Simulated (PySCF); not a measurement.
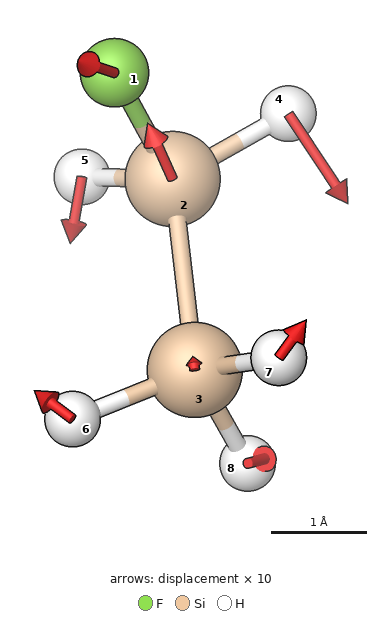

This is a relaxation of Si2H5F. The starting structure is drawn; red arrows show the displacements, magnified 10 times. The two geometries are superimposed by the best rigid fit.

The picture is a ball-and-stick view, seen from a free direction.

The start comes from GFN2-xTB. Its atoms were then displaced at random by about 0.01 Å.

Computed with PBE0-D3(BJ)/def2-SVP geometry optimisation, gas phase (PySCF). 

> Which element moves most?

Hydrogen: up to 0.12 Å, against 0.08 Å for fluorine.

> What happened in the run?

Over 4 geometry steps the energy falls by 0.166 eV. The largest move after the best rigid fit is that of H4, 0.12 Å. Largest moves by element: H 0.12 Å, F 0.08 Å, Si 0.07 Å. Some distances before and after: Si3–H8 1.445 → 1.496 Å, Si3–H7 1.462 → 1.494 Å, Si2–Si3 2.316 → 2.342 Å, Si2–H4 1.470 → 1.493 Å. Bond angles that change, for instance: F1–Si2–H4 100.5° → 108.2°, Si3–Si2–H4 118.2° → 111.5°, F1–Si2–H5 102.7° → 108.1°.

Time and hardware: the PBE0-D3(BJ)/def2-SVP geometry optimisation behind this (8 atoms in its input) needed 14 s on one thread of Arm Neoverse N1, with a peak memory of 0.32 GiB. The host was shared with other jobs.
